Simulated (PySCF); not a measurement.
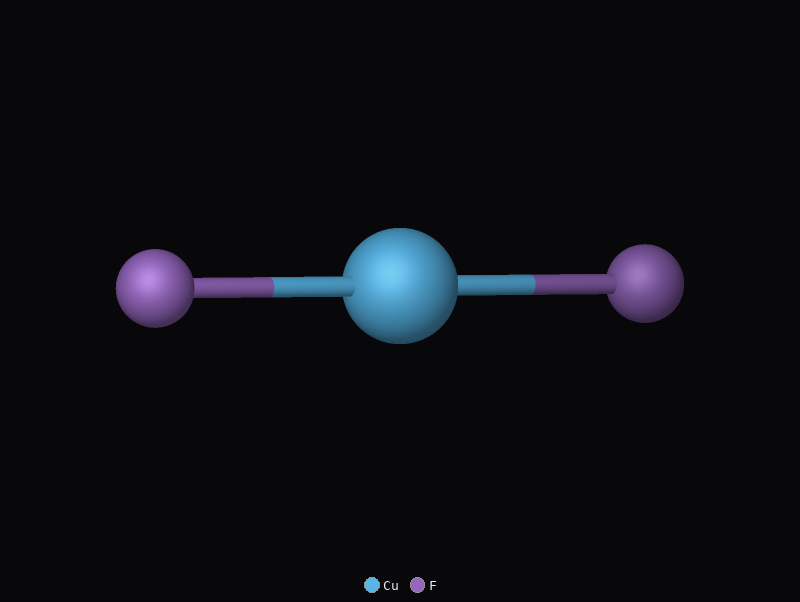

State: charge −1, singlet. The computed structure is the end point of a PBE0-D3(BJ)/def2-SVP optimisation. No frequency run is at hand to confirm it as a minimum. Properties computed with CAM-B3LYP/def2-SVPD, gas phase (PySCF 2.14.0).

Question: Give the HOMO energy (Kohn–Sham orbital) at this level.

Answer: −2.49 eV.

Question: Give the mean static polarisability at this level.

Answer: 32.6 bohr³.

Cost: the TDDFT CAM-B3LYP/def2-SVPD run behind this (3 atoms in its input) took 4.1 s of wall time on one thread (processor not recorded).
